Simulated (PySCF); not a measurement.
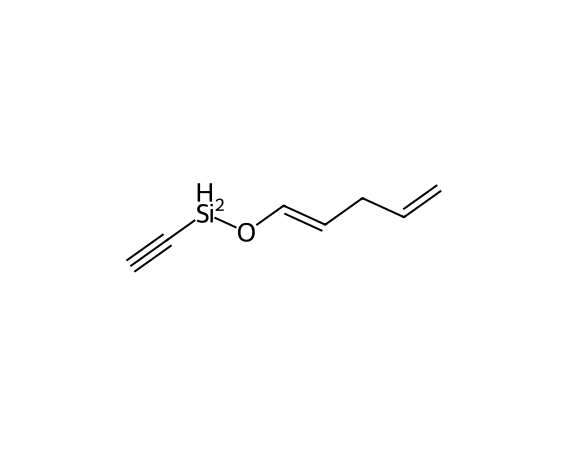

Structural formula above. Computed geometry: PBE0-D3(BJ)/def2-SVP optimisation. No frequency run is at hand to confirm it as a minimum.

What does the molecule look like in three dimensions?

Formula C₇H₁₀OSi. SMILES: `C#C[SiH2]O/C=C/CC=C`. It has no ring. Among its groups: alkene, alkyne, Si–H bond, Si–O bond. This geometry has C1 symmetry. Coordination: 2 C linear; 1 Si tetrahedral; 1 O bent; 4 C trigonal planar; 1 C tetrahedral.

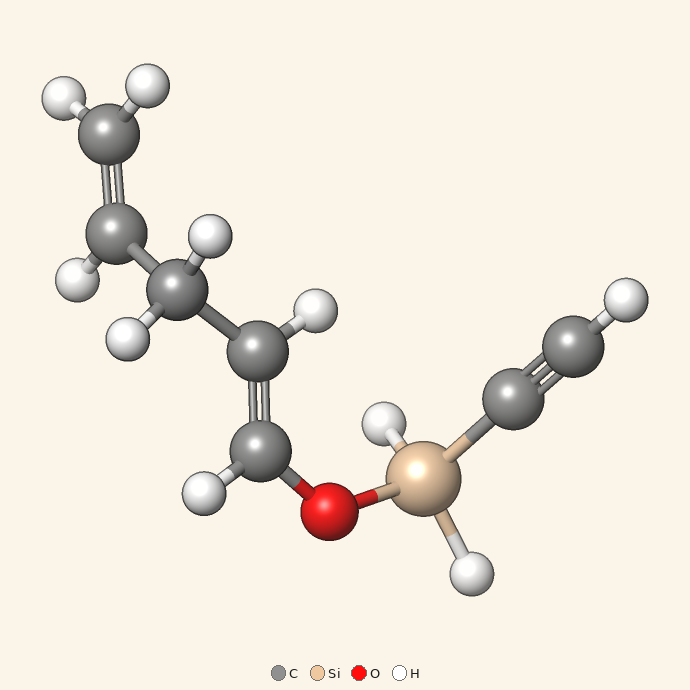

The PBE0-D3(BJ)/def2-SVP geometry optimisation behind this (19 atoms in its input) took 8.2 min of wall time on one thread (processor not recorded).
